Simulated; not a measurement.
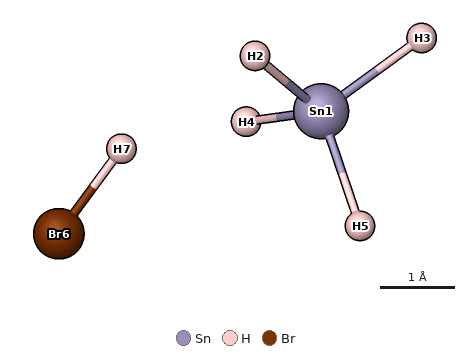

**Figure 1.** The input geometry (ball-and-stick view, seen at a tilt; atoms are numbered from 1 in the order of the input). Sticks mark near contacts.

## SnH₅Br: nudged elastic band

SnH₅Br, computed with RKS PBE/def2-SVP.

It belongs to a series of runs on one base structure; here: band between the two ends. Figures and captions count atoms from 1; the log counts them from 0 in places.

Input file
```yaml
crystal:
  periodic: [false, false, false]
  atoms:
    - { symbol: Sn, position_ang: [0.320234, 0.0, -0.158057] }
    - { symbol: H, position_ang: [0.198637, 0.0, 1.571126] }
    - { symbol: H, position_ang: [1.99036, 0.0, -0.587335] }
    - { symbol: H, position_ang: [-0.445957, 1.4155, -0.77064] }
    - { symbol: H, position_ang: [-0.445957, -1.4155, -0.77064] }
    - { symbol: Br, position_ang: [-3.390463, 0.0, 1.920092] }
    - { symbol: H, position_ang: [-1.978554, 0.0, 2.203552] }
basis:
  gaussian: { orbitals: def2-SVP }
hamiltonian:
  xc: pbe
neb:
  order_check: false
  images: 7
  f_tol: 0.03
  max_iterations: 60
  final_atoms:
    - { symbol: Sn, position_ang: [-0.45997718, -7.99e-05, -0.79759052] }
    - { symbol: H, position_ang: [0.01132017, 0.00030912, 3.64089844] }
    - { symbol: H, position_ang: [0.87626364, -0.00023014, 0.29028495] }
    - { symbol: H, position_ang: [-0.52721899, 1.43095745, -1.75589014] }
    - { symbol: H, position_ang: [-0.52725799, -1.43088354, -1.75623572] }
    - { symbol: Br, position_ang: [-2.54189543, -0.00025923, 0.63497393] }
    - { symbol: H, position_ang: [-0.58293421, 0.00018624, 3.15165705] }
  initial_path:
    images:
      - { positions_ang: [[0.320234, 0.0, -0.158057], [0.198637, 0.0, 1.571126], [1.99036, 0.0, -0.587335], [-0.445957, 1.4155, -0.77064], [-0.445957, -1.4155, -0.77064], [-3.390463, 0.0, 1.920092], [-1.978554, 0.0, 2.203552]] }
      - { positions_ang: [[0.24209966, 0.0, -0.11639043], [0.14256889, 0.0, 1.70293037], [1.90715211, 0.0, -0.57663849], [-0.53508241, 1.416575, -0.72392668], [-0.53508241, -1.416575, -0.72392668], [-3.23011932, 0.0, 1.65908235], [-1.74323651, 0.0, 2.18696757]] }
      - { positions_ang: [[0.16396532, 0.0, -0.07472386], [0.08650078, 0.0, 1.83473473], [1.82394422, 0.0, -0.56594198], [-0.62420783, 1.41765, -0.67721336], [-0.62420783, -1.41765, -0.67721336], [-3.06977565, 0.0, 1.3980727], [-1.50791902, 0.0, 2.17038313]] }
      - { positions_ang: [[0.08583098, 0.0, -0.03305729], [0.03043267, 0.0, 1.9665391], [1.74073633, 0.0, -0.55524547], [-0.71333324, 1.418725, -0.63050004], [-0.71333324, -1.418725, -0.63050004], [-2.90943197, 0.0, 1.13706304], [-1.27260152, 0.0, 2.1537987]] }
      - { positions_ang: [[0.00769664, 0.0, 0.00860928], [-0.02563544, 0.0, 2.09834346], [1.65752844, 0.0, -0.54454896], [-0.80245865, 1.4198, -0.58378672], [-0.80245865, -1.4198, -0.58378672], [-2.74908829, 0.0, 0.87605339], [-1.03728403, 0.0, 2.13721427]] }
      - { positions_ang: [[-0.10922182, -1.998e-05, -0.19294067], [-0.01639654, 7.728e-05, 2.48398221], [1.46221224, -5.754e-05, -0.33584048], [-0.73364874, 1.42258936, -0.87681257], [-0.73365849, -1.42257089, -0.87689897], [-2.69729008, -6.481e-05, 0.81578353], [-0.92369658, 4.656e-05, 2.39082496]] }
      - { positions_ang: [[-0.22614027, -3.995e-05, -0.39449062], [-0.00715763, 0.00015456, 2.86962095], [1.26689604, -0.00011507, -0.127132], [-0.66483882, 1.42537872, -1.16983843], [-0.66485832, -1.42534177, -1.17001122], [-2.64549186, -0.00012961, 0.75551366], [-0.81010912, 9.312e-05, 2.64443566]] }
      - { positions_ang: [[-0.34305873, -5.993e-05, -0.59604057], [0.00208127, 0.00023184, 3.2552597], [1.07157984, -0.00017261, 0.08157647], [-0.59602891, 1.42816809, -1.46286428], [-0.59605816, -1.42811266, -1.46312347], [-2.59369365, -0.00019442, 0.6952438], [-0.69652167, 0.00013968, 2.89804635]] }
      - { positions_ang: [[-0.45997718, -7.99e-05, -0.79759052], [0.01132017, 0.00030912, 3.64089844], [0.87626364, -0.00023014, 0.29028495], [-0.52721899, 1.43095745, -1.75589014], [-0.52725799, -1.43088354, -1.75623572], [-2.54189543, -0.00025923, 0.63497393], [-0.58293421, 0.00018624, 3.15165705]] }
```

Run on 2 threads of Arm Neoverse V1, 24 GiB of memory available, shared host.

Launch command:
```bash
dft run input.yaml --threads 2 --pin off --max-ram 3072MiB --backend cpu --events-out ev --progress --plain --runs-dir out
```

What the program printed
```
Engine: dft, aarch64-unknown-linux-gnu
Functional definition: PBE
  parameter kappa = 0.804
  parameter beta = 0.06672455060314922
  exchange = pbe_x(kappa = kappa, mu = beta*pi^2/3)
  correlation = pbe_c(beta = beta)
926 factors; their error is unknown
mean field evaluation 1: about -75937.9176 eV, gradient 1.5e1 eV
mean field evaluation 2: about -75938.3932 eV, gradient 8.7e0 eV
mean field evaluation 4: about -75938.6199 eV, gradient 1.5e-1 eV
mean field evaluation 8: about -75938.5625 eV, gradient 6.8e-2 eV
mean field evaluation 16: about -75938.5625 eV, gradient 4.4e-5 eV
mean field -75938.56251956 eV, -2790.6906995873 hartree, gradient 4.4e-5 eV, S^2 0.000000; 0 other end points of the search recorded, 0 dependent functions left out
the calculation of the forces begins
reference -75938.56256092 eV, -2790.6907011075 hartree; 31, 31 occupied and 52, 52 virtual orbitals, 926 factors
926 factors; their error is unknown
mean field -75939.28471065 eV, -2790.7172396206 hartree, gradient 2.8e-5 eV, S^2 0.000000; 0 other end points of the search recorded, 0 dependent functions left out
[... from here on the field's lines of each further geometry are left out, up to the last ...]
NEB iter   1: max|band force component| = 4.834e0 eV/Å  barrier→ = 1.9861 eV  barrier← = 2.7083 eV  Δτ_max = 0.2000 Å  (284 SCF iters)
NEB iter   2: max|band force component| = 1.765e0 eV/Å  barrier→ = 1.3351 eV  barrier← = 2.0573 eV  Δτ_max = 0.2000 Å  (200 SCF iters)
NEB iter   3: max|band force component| = 1.476e0 eV/Å  barrier→ = 0.9647 eV  barrier← = 1.6869 eV  Δτ_max = 0.2000 Å  (184 SCF iters)
NEB iter   4: max|band force component| = 9.133e-1 eV/Å  barrier→ = 1.0829 eV  barrier← = 1.8051 eV  Δτ_max = 0.2000 Å  (177 SCF iters)
NEB iter   5: max|band force component| = 8.292e-1 eV/Å  barrier→ = 1.0887 eV  barrier← = 1.8109 eV  Δτ_max = 0.0975 Å  (181 SCF iters)
NEB iter   6: max|band force component| = 3.843e-1 eV/Å  barrier→ = 1.0303 eV  barrier← = 1.7525 eV  CI = image 3  Δτ_max = 0.1032 Å  (179 SCF iters)
NEB iter   7: max|band force component| = 1.376e-1 eV/Å  barrier→ = 1.0119 eV  barrier← = 1.7341 eV  CI = image 3  Δτ_max = 0.0397 Å  (171 SCF iters)
NEB iter   8: max|band force component| = 1.097e-1 eV/Å  barrier→ = 1.0094 eV  barrier← = 1.7316 eV  CI = image 3  Δτ_max = 0.0164 Å  (177 SCF iters)
the calculation of the forces begins
reference -75939.27143854 eV, -2790.7167518793 hartree; 31, 31 occupied and 52, 52 virtual orbitals, 926 factors
926 factors; their error is unknown
mean field evaluation 672: about -75937.5522 eV, gradient 1.8e-2 eV
mean field -75937.55221916 eV, -2790.6535717327 hartree, gradient 1.1e-5 eV, S^2 0.000000; 1 other end points of the search recorded, 0 dependent functions left out
the calculation of the forces begins
reference -75937.55225751 eV, -2790.6535731418 hartree; 31, 31 occupied and 52, 52 virtual orbitals, 926 factors
NEB iter   9: max|band force component| = 2.701e-2 eV/Å  barrier→ = 1.0103 eV  barrier← = 1.7325 eV  CI = image 3  Δτ_max = 0.0000 Å  (323 SCF iters)
```

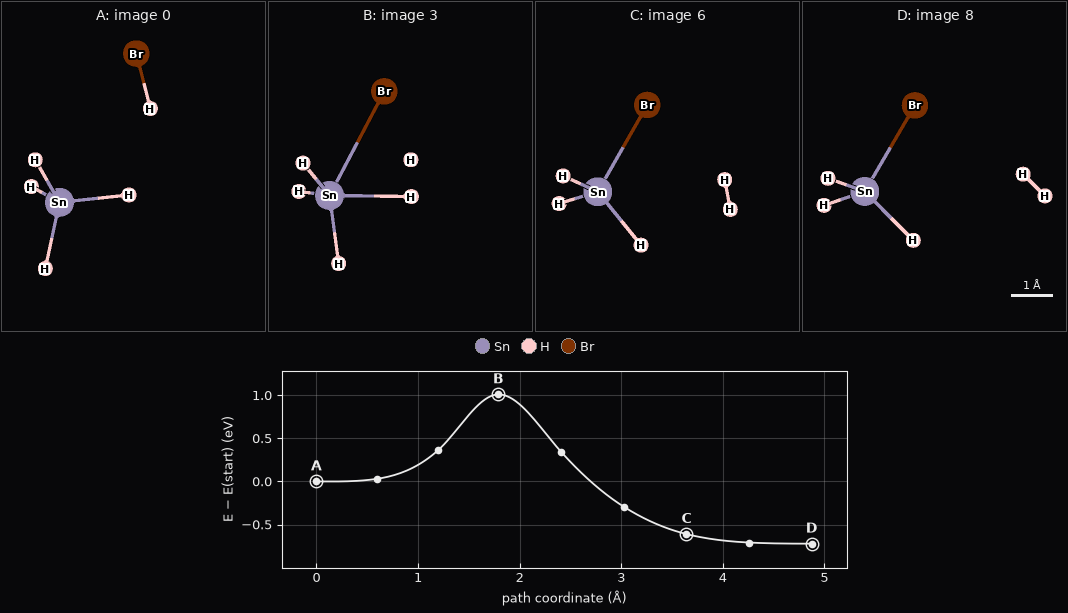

**Figure 2.** Images of the last band (counted from 0; ball-and-stick, seen at a tilt) above the energy along the path; the line is a cubic interpolation that uses the forces. The highest image is number 3, 1.010 eV above the start and 1.732 eV above the end (the climbing image); the end lies 0.722 eV below the start. The path is 4.88 Å long. The band converged in 9 iterations.

```
Total energy: -75937.55225751 eV, -2790.6535731418 hartree
Atom 0 at    -0.183847    -0.000007    -0.138659 Å, force    -0.023366     0.000003    -0.003103 eV/Å
Atom 1 at    -0.035691     0.000060     1.883439 Å, force    -0.006326    -0.000001    -0.015829 eV/Å
Atom 2 at     1.558996    -0.000041    -0.030113 Å, force     0.018128    -0.000001     0.005181 eV/Å
Atom 3 at    -0.686231     1.497164    -0.815173 Å, force     0.001997    -0.018067     0.006504 eV/Å
Atom 4 at    -0.686259    -1.497142    -0.815234 Å, force     0.001996     0.018067     0.006505 eV/Å
Atom 5 at    -2.747151    -0.000060     1.391797 Å, force     0.005961    -0.000002     0.000358 eV/Å
Atom 6 at    -0.971517     0.000027     1.932041 Å, force     0.001609     0.000002     0.000384 eV/Å
Dipole moment:     0.649471     0.000018    -0.359975 e Å
this run last wrote the band of iteration 9 to [file]
```

The last band as extended XYZ (Å, eV, eV/Å)
```
7
Properties=species:S:1:pos:R:3:forces:R:3 image=0 energy=-75938.56252
Sn    0.3202    0.0000   -0.1581    0.0068   0.0000  -0.0119
H     0.1986    0.0000    1.5711   -0.0186   0.0000  -0.0001
H     1.9904    0.0000   -0.5873    0.0040   0.0000   0.0055
H    -0.4460    1.4155   -0.7706    0.0005  -0.0041  -0.0008
H    -0.4460   -1.4155   -0.7706    0.0005   0.0041  -0.0008
Br   -3.3905    0.0000    1.9201    0.0257   0.0000   0.0122
H    -1.9786    0.0000    2.2036   -0.0188   0.0000  -0.0042
7
Properties=species:S:1:pos:R:3:forces:R:3 image=1 energy=-75938.53182
Sn    0.2017    0.0000   -0.1150    0.0516   0.0000   0.0052
H     0.0219    0.0000    1.6195    0.0080   0.0000  -0.0332
H     1.8975    0.0000   -0.4072    0.0512   0.0000  -0.0730
H    -0.5484    1.4176   -0.7397    0.0340  -0.0086   0.0046
H    -0.5484   -1.4176   -0.7397    0.0340   0.0086   0.0046
Br   -3.1118    0.0000    1.8291   -0.0864   0.0000   0.0744
H    -1.6643    0.0000    1.9612   -0.0925   0.0000   0.0173
7
Properties=species:S:1:pos:R:3:forces:R:3 image=2 energy=-75938.20321
Sn    0.0283    0.0000   -0.0964    0.3832   0.0000   0.0848
H    -0.0085    0.0000    1.6996    0.0417   0.0000  -0.3496
H     1.7370    0.0000   -0.1981    0.3343   0.0000  -0.3185
H    -0.6561    1.4427   -0.7530    0.0566  -0.1110   0.1214
H    -0.6561   -1.4426   -0.7530    0.0566   0.1110   0.1215
Br   -2.8385    0.0000    1.5971   -0.1470   0.0000   0.3848
H    -1.3577    0.0000    1.9119   -0.7254   0.0000  -0.0443
7
Properties=species:S:1:pos:R:3:forces:R:3 image=3 energy=-75937.55222
Sn   -0.1838    0.0000   -0.1387   -0.0234   0.0000  -0.0031
H    -0.0357    0.0001    1.8834   -0.0063   0.0000  -0.0158
H     1.5590    0.0000   -0.0301    0.0181   0.0000   0.0052
H    -0.6862    1.4972   -0.8152    0.0020  -0.0181   0.0065
H    -0.6863   -1.4971   -0.8152    0.0020   0.0181   0.0065
Br   -2.7472   -0.0001    1.3918    0.0060   0.0000   0.0004
H    -0.9715    0.0000    1.9320    0.0016   0.0000   0.0004
7
Properties=species:S:1:pos:R:3:forces:R:3 image=4 energy=-75938.21952
Sn   -0.3778    0.0000   -0.2258   -0.4302   0.0000  -0.1887
H     0.0637    0.0001    2.1237    0.2286   0.0000   0.5239
H     1.3563   -0.0001    0.1268   -0.4577   0.0000   0.3009
H    -0.6847    1.5189   -0.9517   -0.0199   0.0584  -0.3019
H    -0.6848   -1.5189   -0.9518   -0.0199  -0.0584  -0.3020
Br   -2.6989   -0.0001    1.1482    0.1250   0.0000  -0.4986
H    -0.7254    0.0000    2.1388    0.5741   0.0000   0.4664
7
Properties=species:S:1:pos:R:3:forces:R:3 image=5 energy=-75938.85593
Sn   -0.4530    0.0000   -0.3600   -0.1186   0.0000  -0.1726
H     0.1289    0.0001    2.4023    0.1448   0.0000   0.3196
H     1.1416   -0.0001    0.3368   -0.2698   0.0000   0.1796
H    -0.6406    1.5005   -1.1711   -0.0028  -0.0198  -0.2637
H    -0.6406   -1.5005   -1.1712   -0.0028   0.0198  -0.2637
Br   -2.6459   -0.0001    0.9767    0.0856   0.0000  -0.1238
H    -0.6420    0.0001    2.3946    0.1635   0.0000   0.3246
7
Properties=species:S:1:pos:R:3:forces:R:3 image=6 energy=-75939.17316
Sn   -0.4753    0.0000   -0.5055   -0.0391   0.0000  -0.0818
H     0.1554    0.0001    2.7429    0.0492   0.0000   0.1587
H     0.9416   -0.0001    0.4775   -0.0850   0.0000   0.0500
H    -0.5759    1.4602   -1.4085    0.0048  -0.0185  -0.1156
H    -0.5759   -1.4601   -1.4087    0.0048   0.0185  -0.1156
Br   -2.6124   -0.0001    0.8578    0.0241   0.0000  -0.0251
H    -0.6092    0.0001    2.6527    0.0412   0.0000   0.1294
7
Properties=species:S:1:pos:R:3:forces:R:3 image=7 energy=-75939.27140
Sn   -0.4799    0.0000   -0.6514   -0.0032   0.0000  -0.0214
H     0.1333    0.0002    3.1931    0.0064   0.0000   0.0423
H     0.8338   -0.0001    0.4628   -0.0099   0.0000  -0.0050
H    -0.5261    1.4355   -1.6036   -0.0002  -0.0071  -0.0161
H    -0.5261   -1.4355   -1.6038   -0.0002   0.0071  -0.0161
Br   -2.6089   -0.0002    0.7127    0.0012   0.0000  -0.0085
H    -0.5778    0.0001    2.8983    0.0059   0.0000   0.0248
7
Properties=species:S:1:pos:R:3:forces:R:3 image=8 energy=-75939.28471
Sn   -0.4600   -0.0001   -0.7976    0.0002   0.0000  -0.0004
H     0.0113    0.0003    3.6409   -0.0008   0.0000   0.0006
H     0.8763   -0.0002    0.2903    0.0006   0.0000  -0.0013
H    -0.5272    1.4310   -1.7559   -0.0002   0.0001  -0.0001
H    -0.5273   -1.4309   -1.7562   -0.0002  -0.0001  -0.0001
Br   -2.5419   -0.0003    0.6350    0.0008   0.0000   0.0005
H    -0.5829    0.0002    3.1517   -0.0003   0.0000   0.0007
```

Summary

```csv
quantity,value
outcome,converged
"highest image above the start",1.010 eV
"highest image above the end",1.732 eV
wall time,82 s (CPU time 2.6 min)
peak memory,0.16 GiB
```

Whether the highest image is a saddle point, and of what order, was not checked.
